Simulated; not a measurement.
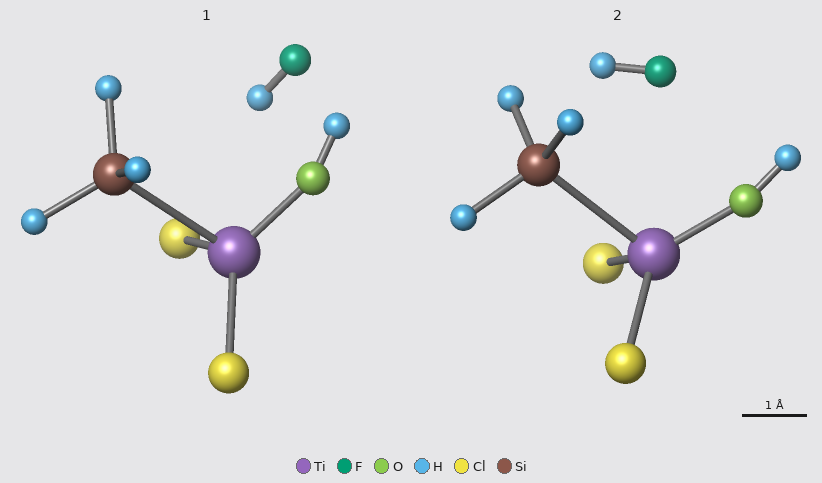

Two geometries of TiSiH5OCl2F, drawn at one scale. One is the start of a relaxation, the other its converged end. A ball-and-stick model, seen at a tilt.

Level of theory: RHF/def2-SVP. Settings: no spin polarisation; force threshold 0.03 eV/Å; at most 50 steps.

Which one is relaxed?

Structure 1 is the relaxed one. The run was meant to prepare an end point of a later path (reaction) calculation, from a guessed geometry; whether the relaxed structure still is that end point isn't judged here. After 24 accepted moves (27 points after the start) the energy has fallen by 7.37 kcal/mol. The largest force component goes from 0.81 to 0.022 eV/Å. The line search rejected the trial steps at points 3, 9, 21 of the run, counted from 0. The largest move after the best rigid fit is that of an H atom, 1.66 Å. Largest moves by element: H 1.66 Å, F 1.06 Å, O 0.50 Å, Si 0.49 Å, Cl 0.47 Å, Ti 0.22 Å. Some distances before and after: F–Ti 3.033 → 3.690 Å, Si–Ti 2.489 → 2.557 Å, Cl–Ti 2.232 → 2.254 Å, H–Si 1.487 → 1.479 Å. Bond angles that change, for instance: Ti–O–H 159.4° → 144.0°, O–Ti–Cl 124.7° → 113.0°, O–Ti–Si 103.8° → 96.4°. Among other motions, groups turn about Si–Ti by about 25°.

Limits of the set-up: Hartree-Fock leaves out electron correlation.

Timing: the run behind this (11 atoms in its input) took 75 s (wall time) on 4 threads of Arm Neoverse V1, with a peak memory of 0.39 GiB. Launch command: `dft run input.yaml --threads 4 --pin off --max-ram 5120MiB --backend cpu --events-out ev --progress --plain --runs-dir out`. The host was shared, so the time is rough. The program was a development build.
